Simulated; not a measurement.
Run report: C$_{18}$Se, geometry relaxation (part 3 of 3)

The same run, continued: C$_{18}$Se (slab, 19 atoms in the cell); DFT LDA, scalar-relativistic, plane waves, PAW, no spin polarisation; cutoff 420 eV, 2×2×1 k-mesh, Fermi–Dirac smearing of 0.05 eV. It belongs to a series of runs on one base structure; here: start relaxed.

Geometry of the input (Å; fractional positions):
```
7.3980  0.0000  0.0000
-3.6990  6.4069  0.0000
0.0000  0.0000  11.0000
C  0.0000  0.0000  0.0909
C  0.2222  0.1111  0.0909
C  0.0000  0.3333  0.0909
C  0.2222  0.4444  0.0909
C  -0.0000  0.6667  0.0909
C  0.2222  0.7778  0.0909
C  0.3333  0.0000  0.0909
C  0.5556  0.1111  0.0909
C  0.3333  0.3333  0.0909
C  0.5556  0.4444  0.0909
C  0.3333  0.6667  0.0909
C  0.5556  0.7778  0.0909
C  0.6667  0.0000  0.0909
C  0.8889  0.1111  0.0909
C  0.6667  0.3333  0.0909
C  0.8889  0.4444  0.0909
C  0.6667  0.6667  0.0909
C  0.8889  0.7778  0.0909
Se 0.8303  0.9809  0.2564
```

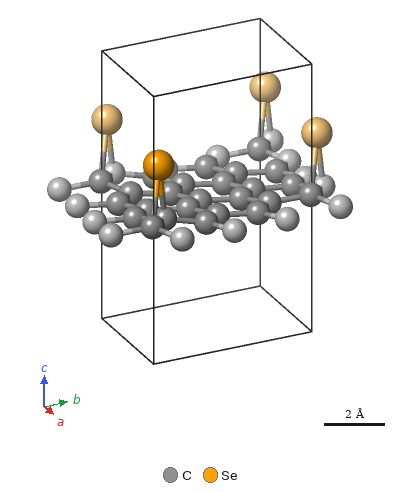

*The geometry at step 7 of the log (ball-and-stick view of the cell of the calculation, with the vacuum cut short, seen slightly off an axis; neighbours outside the cell are drawn fainter).*

### Trajectory as extended XYZ, continued
```
19
Lattice="7.3980 0.0000 0.0000 -3.6990 6.4069 0.0000 0.0000 0.0000 11.0000" Properties=species:S:1:pos:R:3:forces:R:3 step=3 energy=-9753.27848
C     0.0107   -0.0274    1.0526    0.0359  -0.1975   0.0372
C     1.2412    0.7017    1.0004   -0.0468   0.0241   0.0685
C    -1.2338    2.1526    0.9956    0.0851   0.0628   0.0216
C    -0.0033    2.8380    0.9824   -0.1383  -0.0163  -0.0966
C    -2.4680    4.2614    0.9707    0.0496  -0.1686  -0.0966
C    -1.2349    4.9707    0.9999    0.0443  -0.0612  -0.0619
C     2.4645   -0.0133    0.9943    0.0125  -0.0025  -0.0284
C     3.6900    0.6978    0.9899    0.0781  -0.1519  -0.0049
C     1.2313    2.1193    0.9856    0.0616  -0.1684  -0.0824
C     2.4659    2.8306    0.9628    0.0181  -0.1816  -0.1402
C    -0.0031    4.2634    0.9697   -0.1324  -0.1142  -0.1010
C     1.2270    4.9499    0.9245    0.0224   0.3954  -0.0581
C     4.9147   -0.0300    1.0107   -0.2188  -0.2667  -0.3293
C     6.1594    0.7127    1.0758   -0.1239  -0.2859   0.5481
C     3.6995    2.1206    0.9867   -0.0589  -0.0284  -0.0760
C     4.9306    2.8386    0.9820    0.0224   0.0456  -0.0954
C     2.4648    4.2447    0.9126    0.1123   0.0416  -0.2079
C     3.6980    4.9447    0.9316   -0.1339   0.1633   0.0049
Se    2.5511    6.5564    3.0922    0.3111   0.9108   0.6985
19
Lattice="7.3980 0.0000 0.0000 -3.6990 6.4069 0.0000 0.0000 0.0000 11.0000" Properties=species:S:1:pos:R:3:forces:R:3 step=4 energy=-9753.51619
C     0.0029   -0.0336    1.1084   -0.0528  -0.0366   0.3010
C     1.2338    0.6940    1.0099    0.1157   0.3019   0.0088
C    -1.2405    2.1455    1.0002    0.2304   0.0635  -0.0818
C    -0.0115    2.8299    0.9616   -0.2596   0.0625  -0.0533
C    -2.4773    4.2533    0.9593    0.0232  -0.2912  -0.0186
C    -1.2430    4.9611    0.9813    0.1457  -0.0097  -0.0682
C     2.4567   -0.0229    0.9817    0.0424   0.0598  -0.0265
C     3.6836    0.6867    0.9698    0.0581  -0.1540   0.0087
C     1.2247    2.1094    0.9652    0.1135  -0.2896  -0.0617
C     2.4588    2.8226    0.9324    0.1028  -0.1237  -0.0383
C    -0.0114    4.2567    0.9422   -0.1914  -0.1364  -0.0002
C     1.2205    4.9526    0.9221   -0.1140   0.5488   0.0079
C     4.9064   -0.0367    1.0011   -0.2064  -0.3095  -0.3988
C     6.1497    0.7053    1.1286   -0.4043  -0.2148   0.4626
C     3.6911    2.1119    0.9605   -0.0936   0.0811   0.0014
C     4.9226    2.8312    0.9623   -0.0528   0.1797  -0.0471
C     2.4584    4.2433    0.9112    0.3059  -0.0234  -0.0447
C     3.6877    4.9429    0.9591   -0.2273  -0.1416  -0.0101
Se    2.6922    6.6790    3.1633    0.4650   0.4337   0.0539
19
Lattice="7.3980 0.0000 0.0000 -3.6990 6.4069 0.0000 0.0000 0.0000 11.0000" Properties=species:S:1:pos:R:3:forces:R:3 step=5 energy=-9753.67872
C    -0.0076   -0.0344    1.1735    0.0196  -0.0580   0.3360
C     1.2271    0.6936    1.0185    0.1662   0.3982  -0.0395
C    -1.2484    2.1405    0.9987    0.2071   0.0856  -0.1497
C    -0.0243    2.8234    0.9449   -0.2613   0.1741  -0.0306
C    -2.4890    4.2444    0.9549    0.0344  -0.1864   0.0327
C    -1.2522    4.9540    0.9687    0.0417   0.0469  -0.0519
C     2.4487   -0.0284    0.9731    0.0343   0.0932  -0.0509
C     3.6740    0.6770    0.9516   -0.0726   0.1420   0.0059
C     1.2167    2.1010    0.9496    0.1839  -0.2344  -0.0520
C     2.4520    2.8168    0.9125    0.0355  -0.0326   0.0147
C    -0.0249    4.2529    0.9234   -0.0310  -0.1984   0.0272
C     1.2096    4.9609    0.9214   -0.1641   0.2661  -0.0172
C     4.8943   -0.0415    0.9842   -0.0003  -0.2251  -0.1616
C     6.1342    0.7016    1.1655   -0.4767  -0.1040   0.3793
C     3.6796    2.1082    0.9419   -0.0711  -0.0307   0.0517
C     4.9116    2.8286    0.9476   -0.0412   0.1309  -0.0100
C     2.4527    4.2439    0.9147    0.2704  -0.0642   0.0632
C     3.6740    4.9396    0.9877   -0.1978  -0.2640  -0.0470
Se    2.8775    6.7502    3.1875    0.3234   0.0606  -0.2987
19
Lattice="7.3980 0.0000 0.0000 -3.6990 6.4069 0.0000 0.0000 0.0000 11.0000" Properties=species:S:1:pos:R:3:forces:R:3 step=6 energy=-9753.67373 accepted=F
C    -0.0153   -0.0359    1.2348    0.1862   0.0068  -0.0978
C     1.2328    0.7231    0.9985   -0.5886  -1.3490   0.0949
C    -1.2529    2.1410    0.9773   -0.6247  -0.3188   0.2160
C    -0.0518    2.8248    0.9200    0.7777  -0.1273   0.0109
C    -2.4986    4.2280    0.9545    0.0441   0.6646  -0.0509
C    -1.2603    4.9550    0.9484   -0.4508   0.2287   0.0491
C     2.4461   -0.0141    0.9481   -0.2811  -0.3802   0.0184
C     3.6566    0.6817    0.9437    0.4802   0.0260  -0.0194
C     1.2166    2.0909    0.9234   -0.2962   1.2472   0.0120
C     2.4517    2.8120    0.9144   -0.3450   0.1236  -0.0458
C    -0.0465    4.2499    0.9144    0.3836   0.0904  -0.1430
C     1.1911    4.9751    0.9278    0.2683  -0.9338   0.0111
C     4.8812   -0.0534    0.9834   -0.3184   0.6752   0.1851
C     6.0997    0.6979    1.2148    0.7068   0.0488   0.0173
C     3.6658    2.1100    0.9504    0.2953  -0.0966  -0.0586
C     4.9005    2.8348    0.9428    0.1280  -0.5710   0.0210
C     2.4583    4.2402    0.9373   -1.0567  -0.1193  -0.0718
C     3.6530    4.9165    1.0053    0.8043   0.8210   0.1478
Se    3.0773    6.7549    3.1807   -0.1115  -0.0366  -0.2968
19
Lattice="7.3980 0.0000 0.0000 -3.6990 6.4069 0.0000 0.0000 0.0000 11.0000" Properties=species:S:1:pos:R:3:forces:R:3 step=7 energy=-9753.73801
C    -0.0108   -0.0357    1.2100    0.0546  -0.0284   0.1326
C     1.2266    0.7024    1.0152   -0.0159   0.0546  -0.0334
C    -1.2512    2.1389    0.9919   -0.0003   0.0302  -0.0589
C    -0.0343    2.8240    0.9341   -0.0325   0.0032  -0.0181
C    -2.4928    4.2393    0.9548    0.0015  -0.0007   0.0086
C    -1.2570    4.9548    0.9592   -0.0279   0.0346  -0.0188
C     2.4455   -0.0244    0.9631   -0.0087   0.0121  -0.0218
C     3.6671    0.6787    0.9470    0.0151   0.0672  -0.0032
C     1.2151    2.0994    0.9393    0.0344   0.0042  -0.0183
C     2.4496    2.8153    0.9101   -0.0013  -0.0131   0.0106
C    -0.0330    4.2503    0.9152   -0.0029  -0.0207  -0.0059
C     1.2011    4.9646    0.9221   -0.0010  -0.0033   0.0037
C     4.8872   -0.0457    0.9832   -0.0607  -0.0343  -0.0395
C     6.1197    0.6992    1.1899   -0.0965  -0.0126   0.1903
C     3.6737    2.1082    0.9436   -0.0007  -0.0062   0.0107
C     4.9070    2.8295    0.9450    0.0001  -0.0154   0.0013
C     2.4520    4.2420    0.9230    0.0139   0.0233   0.0333
C     3.6665    4.9328    0.9993   -0.0281  -0.0623  -0.0020
Se    2.9737    6.7586    3.1739    0.1568  -0.0325  -0.1702
19
Lattice="7.3980 0.0000 0.0000 -3.6990 6.4069 0.0000 0.0000 0.0000 11.0000" Properties=species:S:1:pos:R:3:forces:R:3 step=8 energy=-9753.74859
C    -0.0083   -0.0380    1.2267    0.0049   0.0111  -0.0948
C     1.2239    0.7067    1.0006    0.0124   0.0002   0.0006
C    -1.2557    2.1381    0.9981   -0.0130   0.0203   0.0157
C    -0.0408    2.8252    0.9309   -0.0052  -0.0211   0.0017
C    -2.4969    4.2384    0.9489   -0.0150   0.0523  -0.0083
C    -1.2625    4.9578    0.9511    0.0093  -0.0138  -0.0058
C     2.4420   -0.0205    0.9504   -0.0385  -0.0049  -0.0101
C     3.6631    0.6825    0.9469    0.0647  -0.0172  -0.0028
C     1.2113    2.1025    0.9287   -0.0173  -0.0336   0.0064
C     2.4455    2.8170    0.9043    0.0177  -0.0009   0.0261
C    -0.0387    4.2513    0.9131   -0.0264   0.0211  -0.0333
C     1.1958    4.9661    0.9285   -0.0201   0.0409   0.0090
C     4.8821   -0.0446    0.9962   -0.0331  -0.0193   0.0227
C     6.1141    0.6989    1.2244   -0.0113   0.0089  -0.0964
C     3.6694    2.1104    0.9436   -0.0408   0.0177   0.0021
C     4.9030    2.8294    0.9465    0.0492  -0.0369  -0.0004
C     2.4467    4.2437    0.9257    0.0579  -0.0002   0.0111
C     3.6622    4.9302    0.9970    0.0011  -0.0240   0.0174
Se    3.0492    6.7371    3.1584    0.0036  -0.0007   0.1403
19
Lattice="7.3980 0.0000 0.0000 -3.6990 6.4069 0.0000 0.0000 0.0000 11.0000" Properties=species:S:1:pos:R:3:forces:R:3 step=9 energy=-9753.74927
C    -0.0101   -0.0361    1.2175    0.0395  -0.0740   0.0011
C     1.2235    0.7066    0.9979   -0.0297  -0.0025   0.0009
C    -1.2559    2.1387    0.9981    0.0435  -0.0542  -0.0138
C    -0.0404    2.8250    0.9303   -0.0197   0.0240  -0.0128
C    -2.4969    4.2396    0.9473    0.0152  -0.0671   0.0089
C    -1.2634    4.9583    0.9464    0.0035   0.0083  -0.0160
C     2.4405   -0.0206    0.9471    0.0558   0.0042   0.0062
C     3.6641    0.6816    0.9474   -0.0790   0.0242   0.0067
C     1.2105    2.1019    0.9314    0.0558   0.0411  -0.0043
C     2.4468    2.8169    0.9127   -0.0663  -0.0256  -0.0235
C    -0.0396    4.2523    0.9073   -0.0006  -0.0508   0.0425
C     1.1939    4.9665    0.9308    0.1079  -0.0676  -0.0146
C     4.8800   -0.0460    0.9989    0.0954   0.0587  -0.0143
C     6.1151    0.6985    1.2165   -0.0741   0.0063   0.0238
C     3.6693    2.1104    0.9474    0.0560  -0.0285   0.0071
C     4.9048    2.8284    0.9474   -0.0816   0.0701   0.0019
C     2.4491    4.2425    0.9316   -0.1340   0.0424   0.0031
C     3.6627    4.9291    0.9988    0.0103   0.0934  -0.0011
Se    3.0514    6.7386    3.1652    0.0020  -0.0022  -0.0009
19
Lattice="7.3980 0.0000 0.0000 -3.6990 6.4069 0.0000 0.0000 0.0000 11.0000" Properties=species:S:1:pos:R:3:forces:R:3 step=10 energy=-9753.75013
C    -0.0095   -0.0370    1.2183    0.0157  -0.0037  -0.0010
C     1.2235    0.7064    0.9979    0.0003  -0.0006   0.0000
C    -1.2560    2.1380    0.9979   -0.0018  -0.0008   0.0007
C    -0.0410    2.8249    0.9298    0.0029  -0.0033  -0.0009
C    -2.4971    4.2392    0.9478   -0.0024   0.0002   0.0033
C    -1.2629    4.9580    0.9472    0.0054  -0.0023  -0.0018
C     2.4416   -0.0206    0.9479   -0.0038   0.0003   0.0012
C     3.6638    0.6822    0.9479    0.0008   0.0003   0.0004
C     1.2108    2.1021    0.9297   -0.0011   0.0025   0.0009
C     2.4454    2.8169    0.9096   -0.0021   0.0019   0.0027
C    -0.0392    4.2514    0.9099   -0.0016   0.0008   0.0022
C     1.1954    4.9661    0.9302    0.0005   0.0045  -0.0017
C     4.8818   -0.0449    0.9983   -0.0051  -0.0040  -0.0031
C     6.1147    0.6984    1.2182   -0.0104   0.0116   0.0007
C     3.6691    2.1105    0.9471    0.0002   0.0001  -0.0003
C     4.9033    2.8294    0.9480    0.0011  -0.0032  -0.0011
C     2.4471    4.2435    0.9301    0.0015   0.0006  -0.0012
C     3.6622    4.9305    0.9983   -0.0011  -0.0067  -0.0043
Se    3.0525    6.7374    3.1658    0.0010   0.0017   0.0040
19
Lattice="7.3980 0.0000 0.0000 -3.6990 6.4069 0.0000 0.0000 0.0000 11.0000" Properties=species:S:1:pos:R:3:forces:R:3 step=11 energy=-9753.75013
C    -0.0095   -0.0370    1.2183    0.0163  -0.0037  -0.0009
C     1.2235    0.7064    0.9979    0.0000  -0.0006   0.0001
C    -1.2560    2.1380    0.9979   -0.0014  -0.0006   0.0007
C    -0.0410    2.8249    0.9298    0.0024  -0.0035  -0.0009
C    -2.4971    4.2392    0.9478   -0.0026   0.0003   0.0033
C    -1.2629    4.9580    0.9472    0.0059  -0.0022  -0.0019
C     2.4416   -0.0206    0.9479   -0.0035  -0.0001   0.0011
C     3.6638    0.6822    0.9479    0.0008  -0.0002   0.0005
C     1.2108    2.1021    0.9297   -0.0010   0.0021   0.0010
C     2.4454    2.8169    0.9096   -0.0015   0.0019   0.0029
C    -0.0392    4.2514    0.9099   -0.0021   0.0015   0.0022
C     1.1954    4.9661    0.9302   -0.0002   0.0048  -0.0017
C     4.8818   -0.0449    0.9983   -0.0057  -0.0043  -0.0031
C     6.1147    0.6984    1.2182   -0.0104   0.0119   0.0006
C     3.6691    2.1105    0.9471    0.0001   0.0005  -0.0002
C     4.9033    2.8294    0.9480    0.0008  -0.0030  -0.0011
C     2.4471    4.2435    0.9301    0.0020   0.0003  -0.0012
C     3.6622    4.9305    0.9983   -0.0008  -0.0069  -0.0043
Se    3.0525    6.7374    3.1658    0.0010   0.0017   0.0040
```

### Summary

```csv
quantity,value
outcome,converged
electrons treated,88
free energy,−9753.7501 eV
Fermi energy,−0.656 eV
final volume,521.38 Å³
largest force (length of the vector) at the end,0.017 eV/Å
hardware,"1 thread of Arm Neoverse V1, 24 GiB of memory available, shared host"
wall time,68 s
peak memory,0.59 GiB
```

### Notes

Warnings of the run: the exchange-correlation potential is rough where the density is thin. The k-point mesh may be coarse for a cell of this size, so the results may not be converged.
